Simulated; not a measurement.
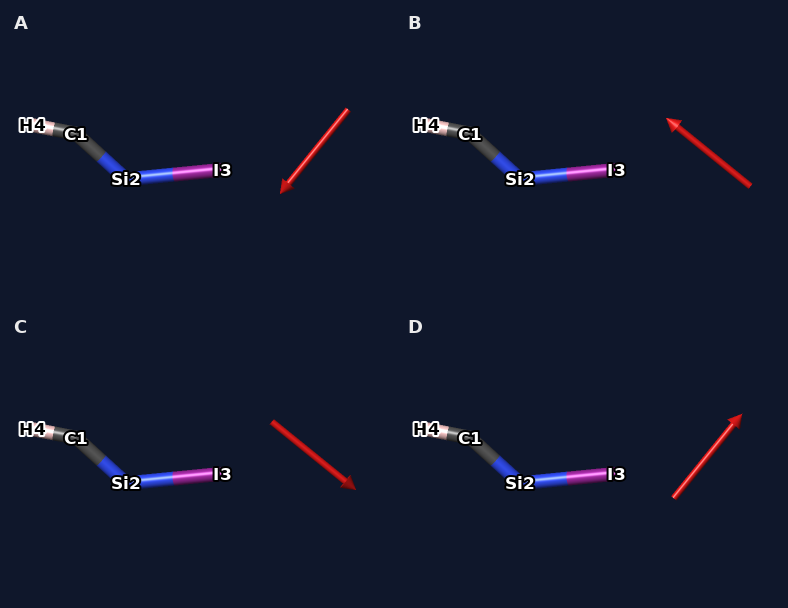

The same molecule four times, each with an arrow. The geometry was computed by an optimisation with PBE0-D4/def2-TZVP. No frequency run is at hand to confirm it as a minimum. Properties computed with RKS PBE0-D4/def2-TZVP, core potentials on I.

Which arrow points along the dipole moment, from the negative to the positive end?

C. The dipole moment is 0.95 D; it points from the side of H4 to the side of I3 (the outermost atoms at the two ends).

The PBE0-D4/def2-TZVP run behind this (4 atoms in its input) took 17 s of wall time on 2 threads of Arm Neoverse V2. The host was shared, so the time is rough. The program was a development build.
